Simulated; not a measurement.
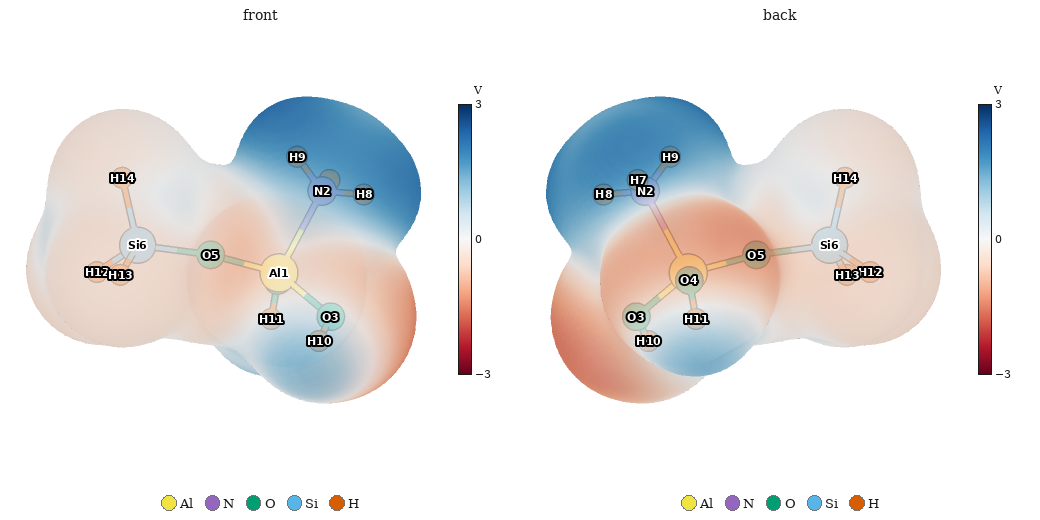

The picture shows: AlH$_{8}$NO$_{3}$Si. The electrostatic potential painted on the density surface at 0.001 e/bohr³, seen from the front and from behind; red is negative and blue positive.

Geometry: PBE0-D4/def2-SVP.

Level of theory: isolated molecule in a Gaussian basis; Kohn-Sham density functional theory, functional PBE0.

```xyz
14

Al    0.5379    0.0138    0.6449
N    -0.5727    1.0509    1.9536
O     1.1299   -1.2573    1.6481
O     1.5864    1.3376    0.2890
O    -0.6394   -0.4435   -0.5358
Si   -1.4422   -0.6042   -1.9451
H    -0.1855    1.9949    1.9962
H    -0.5049    0.6245    2.8780
H    -1.5551    1.1042    1.6861
H     1.0625   -2.1802    1.4032
H     2.4439    1.2313   -0.1229
H    -0.6659   -0.0634   -3.1081
H    -1.7470   -2.0429   -2.2339
H    -2.7516    0.1286   -1.8988
```

Q: Describe the electrostatic potential map.

A: The most negative region (about −1.6 V) lies over O3, the most positive (about +2.2 V) over H9. O3 is a likely acceptor of a hydrogen bond.

Cost: the run behind this (14 atoms in its input) took 17 s of wall time on 2 threads of Arm Neoverse V1. The command was `dft run input.yaml --threads 2 --pin off --max-ram 6090MiB --events-out events.jsonl --progress --plain --runs-dir runs`. The host was shared, and the program was a development build.
